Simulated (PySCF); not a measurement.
**C3H9O2PSi2 (SMILES CC(=O)C(=O)[SiH2][SiH2]P): density, localisation and related maps**

Input file:

```
{"job": {"kind": "uv", "xc": "B3LYP", "basis": "def2-SVPD", "nstates": 8, "ntriplets": 3}, "charge": 0, "multiplicity": 1}
C     -2.644719     0.701633     0.753239
C     -1.274658     0.186785     0.454743
O     -0.791510    -0.825157     0.920405
C     -0.481826     0.956509    -0.568866
O     -0.381209     2.162077    -0.569981
Si     0.504162    -0.264358    -1.681311
Si     1.845827    -1.423002    -0.155786
P      2.555609    -0.257737     1.624079
H     -2.571435     1.759214     1.004047
H     -3.254082     0.621239    -0.146464
H     -3.107819     0.141481     1.561372
H     -0.530029    -1.094458    -2.310049
H      1.111425     0.573377    -2.717746
H      1.228276    -2.649962     0.344983
H      3.084183    -1.828213    -0.851626
H      3.250166     0.688135     0.886597
H      1.450642     0.564466     1.741377
```

Command:

```sh
OMP_NUM_THREADS=1 python probes_run.py task.json out
```

Geometry: GFN2-xTB.

All numbers below come from PySCF, B3LYP/def2-SVPD, SCF density, gas phase.

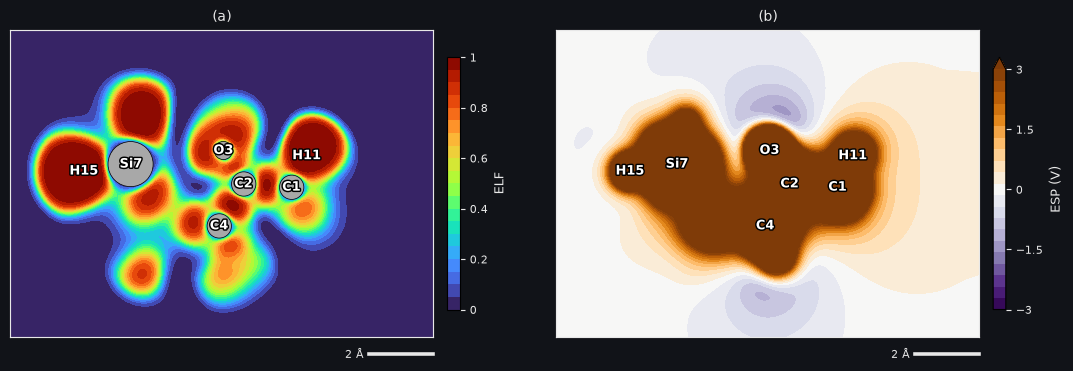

Figure 1. (a) electron localisation function; (b) electrostatic potential on the plane of atoms O3, C2 and C4. Grey discs cover the atomic cores in the ELF map.

**Describe what can be read from this map.**

The plane passes through C, O, Si and H nuclei. C–O (1.21 Å): the ELF peaks at about 0.90 between the atoms (a multiple bond). C–C (1.49 Å): the ELF peaks at about 0.95 between the atoms (a covalent bond). C–H (1.09 Å): the ELF climbs to about 1 towards the hydrogen, as it does in any bond to H: an ordinary covalent bond to hydrogen. The ELF also peaks beside O3, away from the bonds: lone-pair regions. In this plane, outside the dense part of the molecule, the potential is most negative (−1.4 V) near O3.

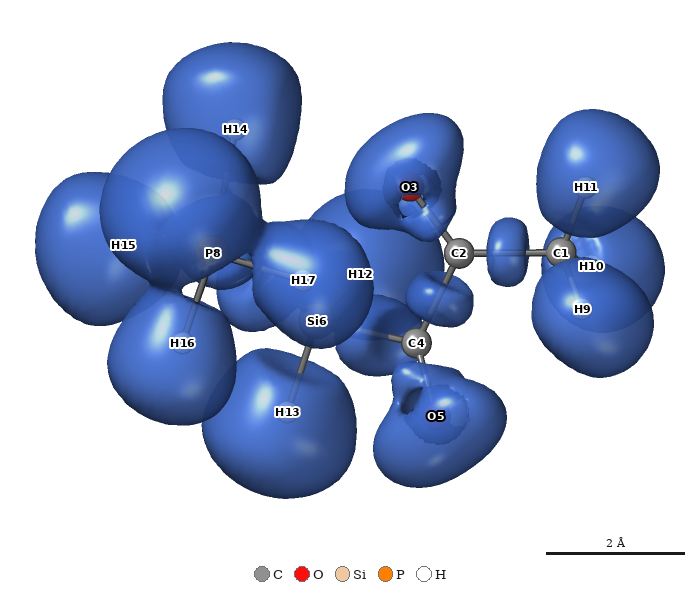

Figure 2. Isosurface of the electron localisation function at 0.75 (blue), seen from one side. Core shells and regions of very low density are left out.

**Where are the electrons localised?**

At this value the surface marks out two regions between bonded C–C atoms (shared pairs), one region between bonded C–Si atoms (shared pairs), one region between bonded Si–Si atoms (shared pairs), seven regions around hydrogen nuclei, two regions on O in which the atom's valence shell and bonds are merged and one joined region spread over several atoms (H, P), in which their bonds and any lone pairs are merged.

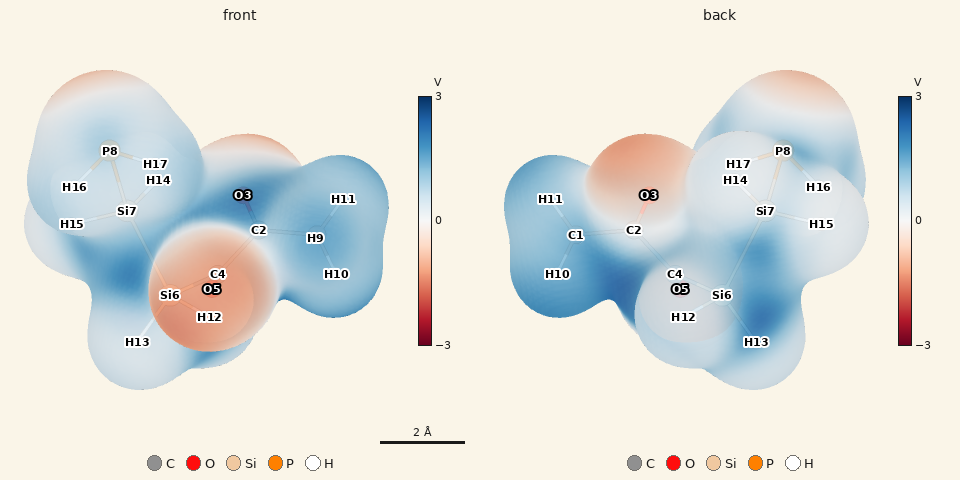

Figure 3. The electrostatic potential painted on the density surface at 0.004 e/bohr³, seen from the front and from behind; the colour scale runs from red (negative) to blue (positive).

**Which sites attract a positive test charge, and which a negative one?**

A positive charge is drawn to the negative regions and a negative charge to the positive ones. The most negative region (about −1.4 V) lies over O5, the most positive (about +2.3 V) over the π face of C2 and C4. O5 is a likely acceptor of a hydrogen bond.

The TDDFT B3LYP/def2-SVPD run behind this (17 atoms in its input) took 78 s of wall time on one thread of Arm Neoverse V1, with a peak memory of 0.97 GiB. The host was shared with other jobs, which can slow a run.
